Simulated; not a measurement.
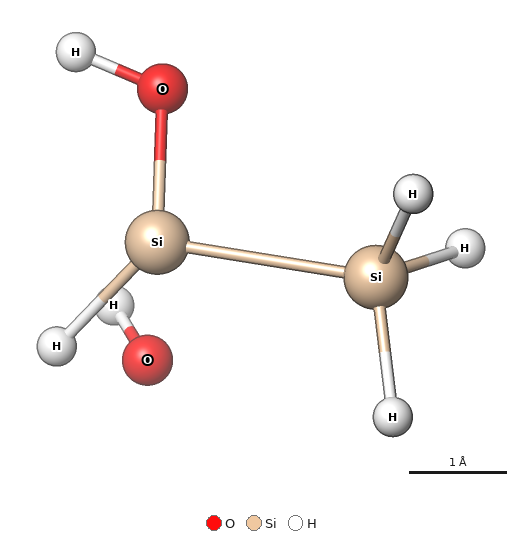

The structure as given in the input (ball-and-stick view, seen at a tilt). Bond lengths as drawn: H–O 0.98 to 0.99 Å, H–Si 1.51 to 1.63 Å, O–Si 1.72 Å and Si–Si 2.38 Å.

Molecular dynamics, with input and output: Si2H6O2 (part 1 of 4)

Si2H6O2, computed with UKS PBE/cc-pVDZ.

It belongs to a series of runs on one base structure; here: dynamics from the highest image of the converged band.

Input
```yaml
crystal:
  periodic: [false, false, false]
  atoms:
    - { symbol: O, position_ang: [-1.46852, 0.468149, -1.148063] }
    - { symbol: Si, position_ang: [0.331414, 0.745185, -0.317476] }
    - { symbol: O, position_ang: [1.410924, -0.205351, -1.266676] }
    - { symbol: Si, position_ang: [0.07246, -0.581725, 1.641546] }
    - { symbol: H, position_ang: [-1.273764, 0.167386, -2.066355] }
    - { symbol: H, position_ang: [-0.806715, 1.627964, -1.081782] }
    - { symbol: H, position_ang: [1.808726, 0.328193, -1.982603] }
    - { symbol: H, position_ang: [-0.299219, -1.999521, 1.268806] }
    - { symbol: H, position_ang: [-1.031906, 0.002107, 2.490938] }
    - { symbol: H, position_ang: [1.3398, -0.603586, 2.464567] }
magnetization:
  spin_polarized: true
basis:
  gaussian: { orbitals: cc-pVDZ }
hamiltonian:
  xc: pbe
md:
  timestep: 0.5
  n_steps: 200
  ensemble: nve
  temperature: 300.0
  initial_velocities: maxwell_boltzmann
  seed: 3689
```

Machine: 2 threads of Intel Xeon (Granite Rapids), 16 GiB of memory available, shared host.

Command:
```bash
dft run input.yaml --threads 2 --pin off --max-ram 3072MiB --backend cpu --events-out ev --progress --plain --runs-dir out
```

Output
```
Engine: dft, x86_64-unknown-linux-gnu
Functional definition: PBE
  parameter kappa = 0.804
  parameter beta = 0.06672455060314922
  exchange = pbe_x(kappa = kappa, mu = beta*pi^2/3)
  correlation = pbe_c(beta = beta)
1094 factors; their error is unknown
mean field evaluation 1: about -19923.7937 eV, gradient 5.1e1 eV
mean field evaluation 2: about -19850.7192 eV, gradient 1.3e2 eV
mean field evaluation 4: about -19930.4605 eV, gradient 2.5e1 eV
mean field evaluation 8: about -19933.4438 eV, gradient 9.4e-2 eV
mean field evaluation 16: about -19933.4054 eV, gradient 1.4e-5 eV
mean field -19933.40535363 eV, -732.5391353984 hartree, gradient 1.4e-5 eV, S^2 0.000000; 0 other end points of the search recorded, 0 dependent functions left out
the calculation of the forces begins
reference -19933.40539227 eV, -732.5391368185 hartree; 25, 25 occupied and 69, 69 virtual orbitals, 1094 factors
md step     0: t =     0.00 fs  T =   300.0 K  F+E_penalty+E_count = -19933.40535363 eV  E_kin = 0.310224 eV  conserved = -19933.09512963 eV  (31 SCF iters)
these checks for a lower state are left out or cut short: starts, cluster_reference, orbital_swaps, neighbouring_geometries, increment
1094 factors; their error is unknown
mean field -19933.40055424 eV, -732.5389590243 hartree, gradient 2.7e-5 eV, S^2 0.000000; 0 other end points of the search recorded, 0 dependent functions left out
the calculation of the forces begins
reference -19933.40059302 eV, -732.5389604493 hartree; 25, 25 occupied and 69, 69 virtual orbitals, 1094 factors
md step     1: t =     0.50 fs  T =   295.5 K  F+E_penalty+E_count = -19933.40055424 eV  E_kin = 0.305582 eV  conserved = -19933.09497194 eV  (32 SCF iters)
[... from here on the SCF iterations and repeated set-up lines of each step are left out, up to the last step ...]
md step     2: t =     1.00 fs  T =   283.6 K  F+E_penalty+E_count = -19933.38793336 eV  E_kin = 0.293251 eV  conserved = -19933.09468268 eV  (33 SCF iters)
md step     3: t =     1.50 fs  T =   268.3 K  F+E_penalty+E_count = -19933.37187605 eV  E_kin = 0.277494 eV  conserved = -19933.09438188 eV  (33 SCF iters)
md step     4: t =     2.00 fs  T =   254.2 K  F+E_penalty+E_count = -19933.35706399 eV  E_kin = 0.262903 eV  conserved = -19933.09416097 eV  (33 SCF iters)
md step     5: t =     2.50 fs  T =   244.6 K  F+E_penalty+E_count = -19933.34698924 eV  E_kin = 0.252918 eV  conserved = -19933.09407161 eV  (28 SCF iters)
md step     6: t =     3.00 fs  T =   240.7 K  F+E_penalty+E_count = -19933.34308032 eV  E_kin = 0.248950 eV  conserved = -19933.09413000 eV  (28 SCF iters)
md step     7: t =     3.50 fs  T =   241.9 K  F+E_penalty+E_count = -19933.34442799 eV  E_kin = 0.250109 eV  conserved = -19933.09431868 eV  (34 SCF iters)
md step     8: t =     4.00 fs  T =   245.1 K  F+E_penalty+E_count = -19933.34808525 eV  E_kin = 0.253501 eV  conserved = -19933.09458433 eV  (33 SCF iters)
md step     9: t =     4.50 fs  T =   246.7 K  F+E_penalty+E_count = -19933.34996057 eV  E_kin = 0.255124 eV  conserved = -19933.09483612 eV  (33 SCF iters)
md step    10: t =     5.00 fs  T =   243.0 K  F+E_penalty+E_count = -19933.34629104 eV  E_kin = 0.251333 eV  conserved = -19933.09495847 eV  (33 SCF iters)
md step    11: t =     5.50 fs  T =   232.6 K  F+E_penalty+E_count = -19933.33543481 eV  E_kin = 0.240578 eV  conserved = -19933.09485692 eV  (34 SCF iters)
md step    12: t =     6.00 fs  T =   217.3 K  F+E_penalty+E_count = -19933.31923807 eV  E_kin = 0.224704 eV  conserved = -19933.09453432 eV  (34 SCF iters)
md step    13: t =     6.50 fs  T =   201.8 K  F+E_penalty+E_count = -19933.30284938 eV  E_kin = 0.208707 eV  conserved = -19933.09414278 eV  (33 SCF iters)
md step    14: t =     7.00 fs  T =   191.9 K  F+E_penalty+E_count = -19933.29231549 eV  E_kin = 0.198391 eV  conserved = -19933.09392488 eV  (28 SCF iters)
md step    15: t =     7.50 fs  T =   190.4 K  F+E_penalty+E_count = -19933.29094497 eV  E_kin = 0.196908 eV  conserved = -19933.09403657 eV  (29 SCF iters)
md step    16: t =     8.00 fs  T =   195.9 K  F+E_penalty+E_count = -19933.29701626 eV  E_kin = 0.202605 eV  conserved = -19933.09441103 eV  (33 SCF iters)
md step    17: t =     8.50 fs  T =   203.0 K  F+E_penalty+E_count = -19933.30476615 eV  E_kin = 0.209953 eV  conserved = -19933.09481345 eV  (33 SCF iters)
md step    18: t =     9.00 fs  T =   205.8 K  F+E_penalty+E_count = -19933.30787625 eV  E_kin = 0.212849 eV  conserved = -19933.09502746 eV  (33 SCF iters)
md step    19: t =     9.50 fs  T =   201.0 K  F+E_penalty+E_count = -19933.30278837 eV  E_kin = 0.207807 eV  conserved = -19933.09498170 eV  (33 SCF iters)
md step    20: t =    10.00 fs  T =   188.8 K  F+E_penalty+E_count = -19933.28992661 eV  E_kin = 0.195187 eV  conserved = -19933.09473954 eV  (34 SCF iters)
md step    21: t =    10.50 fs  T =   172.5 K  F+E_penalty+E_count = -19933.27284322 eV  E_kin = 0.178421 eV  conserved = -19933.09442249 eV  (34 SCF iters)
md step    22: t =    11.00 fs  T =   156.9 K  F+E_penalty+E_count = -19933.25639029 eV  E_kin = 0.162249 eV  conserved = -19933.09414175 eV  (35 SCF iters)
md step    23: t =    11.50 fs  T =   146.0 K  F+E_penalty+E_count = -19933.24494849 eV  E_kin = 0.150976 eV  conserved = -19933.09397203 eV  (30 SCF iters)
md step    24: t =    12.00 fs  T =   142.4 K  F+E_penalty+E_count = -19933.24119447 eV  E_kin = 0.147246 eV  conserved = -19933.09394859 eV  (29 SCF iters)
md step    25: t =    12.50 fs  T =   146.4 K  F+E_penalty+E_count = -19933.24550058 eV  E_kin = 0.151429 eV  conserved = -19933.09407204 eV  (34 SCF iters)
md step    26: t =    13.00 fs  T =   156.3 K  F+E_penalty+E_count = -19933.25592096 eV  E_kin = 0.161611 eV  conserved = -19933.09430987 eV  (34 SCF iters)
md step    27: t =    13.50 fs  T =   168.4 K  F+E_penalty+E_count = -19933.26874038 eV  E_kin = 0.174146 eV  conserved = -19933.09459425 eV  (34 SCF iters)
md step    28: t =    14.00 fs  T =   178.7 K  F+E_penalty+E_count = -19933.27959687 eV  E_kin = 0.184774 eV  conserved = -19933.09482337 eV  (34 SCF iters)
md step    29: t =    14.50 fs  T =   184.0 K  F+E_penalty+E_count = -19933.28510479 eV  E_kin = 0.190220 eV  conserved = -19933.09488485 eV  (35 SCF iters)
md step    30: t =    15.00 fs  T =   183.6 K  F+E_penalty+E_count = -19933.28457808 eV  E_kin = 0.189869 eV  conserved = -19933.09470920 eV  (35 SCF iters)
md step    31: t =    15.50 fs  T =   180.5 K  F+E_penalty+E_count = -19933.28098650 eV  E_kin = 0.186642 eV  conserved = -19933.09434495 eV  (33 SCF iters)
md step    32: t =    16.00 fs  T =   180.0 K  F+E_penalty+E_count = -19933.28008555 eV  E_kin = 0.186105 eV  conserved = -19933.09398102 eV  (34 SCF iters)
md step    33: t =    16.50 fs  T =   187.3 K  F+E_penalty+E_count = -19933.28750395 eV  E_kin = 0.193658 eV  conserved = -19933.09384623 eV  (34 SCF iters)
md step    34: t =    17.00 fs  T =   204.3 K  F+E_penalty+E_count = -19933.30534437 eV  E_kin = 0.211312 eV  conserved = -19933.09403194 eV  (34 SCF iters)
md step    35: t =    17.50 fs  T =   228.6 K  F+E_penalty+E_count = -19933.33085133 eV  E_kin = 0.236438 eV  conserved = -19933.09441363 eV  (34 SCF iters)
md step    36: t =    18.00 fs  T =   254.8 K  F+E_penalty+E_count = -19933.35825048 eV  E_kin = 0.263487 eV  conserved = -19933.09476345 eV  (34 SCF iters)
md step    37: t =    18.50 fs  T =   277.8 K  F+E_penalty+E_count = -19933.38216918 eV  E_kin = 0.287240 eV  conserved = -19933.09492869 eV  (33 SCF iters)
md step    38: t =    19.00 fs  T =   295.1 K  F+E_penalty+E_count = -19933.40005362 eV  E_kin = 0.305147 eV  conserved = -19933.09490688 eV  (33 SCF iters)
md step    39: t =    19.50 fs  T =   307.1 K  F+E_penalty+E_count = -19933.41238835 eV  E_kin = 0.317593 eV  conserved = -19933.09479499 eV  (33 SCF iters)
md step    40: t =    20.00 fs  T =   315.9 K  F+E_penalty+E_count = -19933.42136308 eV  E_kin = 0.326670 eV  conserved = -19933.09469304 eV  (31 SCF iters)
md step    41: t =    20.50 fs  T =   323.7 K  F+E_penalty+E_count = -19933.42937830 eV  E_kin = 0.334745 eV  conserved = -19933.09463301 eV  (31 SCF iters)
md step    42: t =    21.00 fs  T =   332.6 K  F+E_penalty+E_count = -19933.43846513 eV  E_kin = 0.343904 eV  conserved = -19933.09456112 eV  (31 SCF iters)
md step    43: t =    21.50 fs  T =   344.7 K  F+E_penalty+E_count = -19933.45087842 eV  E_kin = 0.356486 eV  conserved = -19933.09439225 eV  (32 SCF iters)
md step    44: t =    22.00 fs  T =   363.5 K  F+E_penalty+E_count = -19933.47005401 eV  E_kin = 0.375924 eV  conserved = -19933.09413040 eV  (32 SCF iters)
md step    45: t =    22.50 fs  T =   392.9 K  F+E_penalty+E_count = -19933.50025974 eV  E_kin = 0.406298 eV  conserved = -19933.09396172 eV  (32 SCF iters)
md step    46: t =    23.00 fs  T =   434.8 K  F+E_penalty+E_count = -19933.54381618 eV  E_kin = 0.449658 eV  conserved = -19933.09415787 eV  (32 SCF iters)
md step    47: t =    23.50 fs  T =   486.1 K  F+E_penalty+E_count = -19933.59742007 eV  E_kin = 0.502629 eV  conserved = -19933.09479139 eV  (32 SCF iters)
md step    48: t =    24.00 fs  T =   537.6 K  F+E_penalty+E_count = -19933.65148078 eV  E_kin = 0.555912 eV  conserved = -19933.09556859 eV  (31 SCF iters)
md step    49: t =    24.50 fs  T =   578.8 K  F+E_penalty+E_count = -19933.69455831 eV  E_kin = 0.598521 eV  conserved = -19933.09603714 eV  (31 SCF iters)
md step    50: t =    25.00 fs  T =   603.4 K  F+E_penalty+E_count = -19933.71991018 eV  E_kin = 0.623945 eV  conserved = -19933.09596480 eV  (31 SCF iters)
md step    51: t =    25.50 fs  T =   612.5 K  F+E_penalty+E_count = -19933.72884193 eV  E_kin = 0.633346 eV  conserved = -19933.09549633 eV  (31 SCF iters)
md step    52: t =    26.00 fs  T =   612.8 K  F+E_penalty+E_count = -19933.72861272 eV  E_kin = 0.633634 eV  conserved = -19933.09497890 eV  (31 SCF iters)
md step    53: t =    26.50 fs  T =   611.8 K  F+E_penalty+E_count = -19933.72735116 eV  E_kin = 0.632686 eV  conserved = -19933.09466559 eV  (29 SCF iters)
md step    54: t =    27.00 fs  T =   614.7 K  F+E_penalty+E_count = -19933.73024396 eV  E_kin = 0.635673 eV  conserved = -19933.09457059 eV  (29 SCF iters)
md step    55: t =    27.50 fs  T =   623.3 K  F+E_penalty+E_count = -19933.73913947 eV  E_kin = 0.644575 eV  conserved = -19933.09456487 eV  (29 SCF iters)
md step    56: t =    28.00 fs  T =   638.0 K  F+E_penalty+E_count = -19933.75431284 eV  E_kin = 0.659758 eV  conserved = -19933.09455445 eV  (29 SCF iters)
md step    57: t =    28.50 fs  T =   658.8 K  F+E_penalty+E_count = -19933.77585075 eV  E_kin = 0.681289 eV  conserved = -19933.09456166 eV  (29 SCF iters)
md step    58: t =    29.00 fs  T =   685.4 K  F+E_penalty+E_count = -19933.80340170 eV  E_kin = 0.708723 eV  conserved = -19933.09467908 eV  (28 SCF iters)
md step    59: t =    29.50 fs  T =   715.5 K  F+E_penalty+E_count = -19933.83488738 eV  E_kin = 0.739916 eV  conserved = -19933.09497094 eV  (28 SCF iters)
md step    60: t =    30.00 fs  T =   744.9 K  F+E_penalty+E_count = -19933.86562923 eV  E_kin = 0.770243 eV  conserved = -19933.09538599 eV  (28 SCF iters)
md step    61: t =    30.50 fs  T =   767.3 K  F+E_penalty+E_count = -19933.88921017 eV  E_kin = 0.793491 eV  conserved = -19933.09571938 eV  (32 SCF iters)
md step    62: t =    31.00 fs  T =   778.4 K  F+E_penalty+E_count = -19933.90058418 eV  E_kin = 0.804904 eV  conserved = -19933.09568029 eV  (29 SCF iters)
md step    63: t =    31.50 fs  T =   778.6 K  F+E_penalty+E_count = -19933.90026577 eV  E_kin = 0.805136 eV  conserved = -19933.09512952 eV  (29 SCF iters)
md step    64: t =    32.00 fs  T =   775.3 K  F+E_penalty+E_count = -19933.89606383 eV  E_kin = 0.801692 eV  conserved = -19933.09437191 eV  (29 SCF iters)
md step    65: t =    32.50 fs  T =   777.9 K  F+E_penalty+E_count = -19933.89846998 eV  E_kin = 0.804389 eV  conserved = -19933.09408052 eV  (29 SCF iters)
md step    66: t =    33.00 fs  T =   789.7 K  F+E_penalty+E_count = -19933.91126233 eV  E_kin = 0.816626 eV  conserved = -19933.09463614 eV  (30 SCF iters)
md step    67: t =    33.50 fs  T =   803.5 K  F+E_penalty+E_count = -19933.92649540 eV  E_kin = 0.830897 eV  conserved = -19933.09559816 eV  (29 SCF iters)
md step    68: t =    34.00 fs  T =   807.2 K  F+E_penalty+E_count = -19933.93079318 eV  E_kin = 0.834672 eV  conserved = -19933.09612069 eV  (30 SCF iters)
md step    69: t =    34.50 fs  T =   794.3 K  F+E_penalty+E_count = -19933.91718709 eV  E_kin = 0.821363 eV  conserved = -19933.09582375 eV  (30 SCF iters)
md step    70: t =    35.00 fs  T =   769.2 K  F+E_penalty+E_count = -19933.89052481 eV  E_kin = 0.795456 eV  conserved = -19933.09506873 eV  (29 SCF iters)
md step    71: t =    35.50 fs  T =   742.6 K  F+E_penalty+E_count = -19933.86237884 eV  E_kin = 0.767898 eV  conserved = -19933.09448107 eV  (32 SCF iters)
md step    72: t =    36.00 fs  T =   723.0 K  F+E_penalty+E_count = -19933.84199458 eV  E_kin = 0.747639 eV  conserved = -19933.09435603 eV  (32 SCF iters)
md step    73: t =    36.50 fs  T =   712.9 K  F+E_penalty+E_count = -19933.83174865 eV  E_kin = 0.737213 eV  conserved = -19933.09453536 eV  (32 SCF iters)
md step    74: t =    37.00 fs  T =   710.2 K  F+E_penalty+E_count = -19933.82914645 eV  E_kin = 0.734422 eV  conserved = -19933.09472404 eV  (32 SCF iters)
md step    75: t =    37.50 fs  T =   712.0 K  F+E_penalty+E_count = -19933.83107433 eV  E_kin = 0.736280 eV  conserved = -19933.09479472 eV  (32 SCF iters)
md step    76: t =    38.00 fs  T =   716.6 K  F+E_penalty+E_count = -19933.83587082 eV  E_kin = 0.741052 eV  conserved = -19933.09481926 eV  (32 SCF iters)
md step    77: t =    38.50 fs  T =   723.0 K  F+E_penalty+E_count = -19933.84251522 eV  E_kin = 0.747589 eV  conserved = -19933.09492651 eV  (31 SCF iters)
md step    78: t =    39.00 fs  T =   728.9 K  F+E_penalty+E_count = -19933.84887698 eV  E_kin = 0.753714 eV  conserved = -19933.09516252 eV  (32 SCF iters)
md step    79: t =    39.50 fs  T =   730.8 K  F+E_penalty+E_count = -19933.85114716 eV  E_kin = 0.755727 eV  conserved = -19933.09541999 eV  (32 SCF iters)
md step    80: t =    40.00 fs  T =   725.3 K  F+E_penalty+E_count = -19933.84551569 eV  E_kin = 0.750048 eV  conserved = -19933.09546792 eV  (32 SCF iters)
md step    81: t =    40.50 fs  T =   712.2 K  F+E_penalty+E_count = -19933.83154788 eV  E_kin = 0.736426 eV  conserved = -19933.09512210 eV  (31 SCF iters)
md step    82: t =    41.00 fs  T =   696.4 K  F+E_penalty+E_count = -19933.81463281 eV  E_kin = 0.720123 eV  conserved = -19933.09451002 eV  (33 SCF iters)
md step    83: t =    41.50 fs  T =   686.3 K  F+E_penalty+E_count = -19933.80379425 eV  E_kin = 0.709655 eV  conserved = -19933.09413921 eV  (31 SCF iters)
md step    84: t =    42.00 fs  T =   686.5 K  F+E_penalty+E_count = -19933.80431051 eV  E_kin = 0.709846 eV  conserved = -19933.09446480 eV  (31 SCF iters)
md step    85: t =    42.50 fs  T =   692.6 K  F+E_penalty+E_count = -19933.81145837 eV  E_kin = 0.716157 eV  conserved = -19933.09530152 eV  (32 SCF iters)
md step    86: t =    43.00 fs  T =   693.8 K  F+E_penalty+E_count = -19933.81333997 eV  E_kin = 0.717438 eV  conserved = -19933.09590156 eV  (32 SCF iters)
md step    87: t =    43.50 fs  T =   682.5 K  F+E_penalty+E_count = -19933.80149784 eV  E_kin = 0.705775 eV  conserved = -19933.09572263 eV  (32 SCF iters)
md step    88: t =    44.00 fs  T =   661.1 K  F+E_penalty+E_count = -19933.77863114 eV  E_kin = 0.683662 eV  conserved = -19933.09496908 eV  (31 SCF iters)
md step    89: t =    44.50 fs  T =   639.6 K  F+E_penalty+E_count = -19933.75574727 eV  E_kin = 0.661423 eV  conserved = -19933.09432443 eV  (32 SCF iters)
md step    90: t =    45.00 fs  T =   626.8 K  F+E_penalty+E_count = -19933.74240376 eV  E_kin = 0.648165 eV  conserved = -19933.09423871 eV  (32 SCF iters)
md step    91: t =    45.50 fs  T =   624.2 K  F+E_penalty+E_count = -19933.74007556 eV  E_kin = 0.645498 eV  conserved = -19933.09457771 eV  (32 SCF iters)
md step    92: t =    46.00 fs  T =   627.5 K  F+E_penalty+E_count = -19933.74376974 eV  E_kin = 0.648841 eV  conserved = -19933.09492905 eV  (32 SCF iters)
md step    93: t =    46.50 fs  T =   631.3 K  F+E_penalty+E_count = -19933.74788146 eV  E_kin = 0.652824 eV  conserved = -19933.09505755 eV  (32 SCF iters)
md step    94: t =    47.00 fs  T =   633.3 K  F+E_penalty+E_count = -19933.74985273 eV  E_kin = 0.654836 eV  conserved = -19933.09501675 eV  (33 SCF iters)
md step    95: t =    47.50 fs  T =   633.2 K  F+E_penalty+E_count = -19933.74970943 eV  E_kin = 0.654731 eV  conserved = -19933.09497803 eV  (32 SCF iters)
md step    96: t =    48.00 fs  T =   631.2 K  F+E_penalty+E_count = -19933.74772858 eV  E_kin = 0.652689 eV  conserved = -19933.09503983 eV  (32 SCF iters)
md step    97: t =    48.50 fs  T =   626.6 K  F+E_penalty+E_count = -19933.74305504 eV  E_kin = 0.647914 eV  conserved = -19933.09514113 eV  (32 SCF iters)
md step    98: t =    49.00 fs  T =   618.4 K  F+E_penalty+E_count = -19933.73461310 eV  E_kin = 0.639517 eV  conserved = -19933.09509604 eV  (32 SCF iters)
md step    99: t =    49.50 fs  T =   608.2 K  F+E_penalty+E_count = -19933.72373663 eV  E_kin = 0.628976 eV  conserved = -19933.09476102 eV  (33 SCF iters)
md step   100: t =    50.00 fs  T =   601.2 K  F+E_penalty+E_count = -19933.71596203 eV  E_kin = 0.621689 eV  conserved = -19933.09427294 eV  (33 SCF iters)
md step   101: t =    50.50 fs  T =   604.0 K  F+E_penalty+E_count = -19933.71865266 eV  E_kin = 0.624556 eV  conserved = -19933.09409703 eV  (33 SCF iters)
md step   102: t =    51.00 fs  T =   618.5 K  F+E_penalty+E_count = -19933.73418190 eV  E_kin = 0.639556 eV  conserved = -19933.09462569 eV  (32 SCF iters)
md step   103: t =    51.50 fs  T =   637.3 K  F+E_penalty+E_count = -19933.75460462 eV  E_kin = 0.658971 eV  conserved = -19933.09563397 eV  (34 SCF iters)
md step   104: t =    52.00 fs  T =   646.9 K  F+E_penalty+E_count = -19933.76526580 eV  E_kin = 0.668945 eV  conserved = -19933.09632126 eV  (33 SCF iters)
md step   105: t =    52.50 fs  T =   638.6 K  F+E_penalty+E_count = -19933.75644394 eV  E_kin = 0.660402 eV  conserved = -19933.09604227 eV  (32 SCF iters)
```

Time and hardware: the PBE/cc-pVDZ dynamics run behind this (10 atoms in its input) needed 5 min on 2 threads of Intel Xeon 6975P-C (Granite Rapids). The machine was shared with other jobs. The program was a development build.
